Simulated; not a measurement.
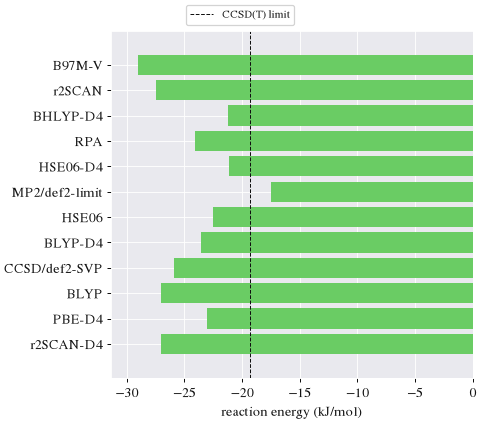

Electronic reaction energy of BNH₄TeO (NB(O)[TeH]) + H₂O (O) → BH₃TeO₂ (OB(O)[TeH]) + NH₃ (N) (SMILES in brackets) at several levels (functionals in def2-TZVPP unless a basis is named), isolated molecules at PBE0-D4 triple-zeta geometries, minima by their frequencies, no zero-point or thermal terms. The line is frozen-core CCSD(T) at the basis limit (MP2 extrapolated from triple and quadruple zeta, plus CCSD(T) less MP2 in a smaller set). RPA holds a correlation term that converges slowly with the basis, so part of the distance to the limit is basis error. No dispersion term is added to r2SCAN, HSE06 and BLYP. The distance of CCSD/def2-SVP to the limit includes basis error. Core potentials past Kr.

Question: Which level comes closest to the line (CCSD(T) limit), and which misses most?

Answer: Closest HSE06-D4 (−21.1 kJ/mol) and MP2/def2-limit (−17.5 kJ/mol), against −19.3 kJ/mol; farthest B97M-V (−29.0 kJ/mol).

Question: What do zero-point energy and temperature add?

Answer: Zero-point change 2.8 kJ/mol; at 298.15 K and 1 bar the CCSD(T) limit plus thermal terms gives an enthalpy of reaction of −17.2 and a free energy of −18.2 kJ/mol (harmonic PBE0-D4 modes, ideal gas).

Note: outer-core shells are correlated without core-valence functions, which makes the correlated values less sure; spin-orbit coupling is left out, and with Te it can shift these values.
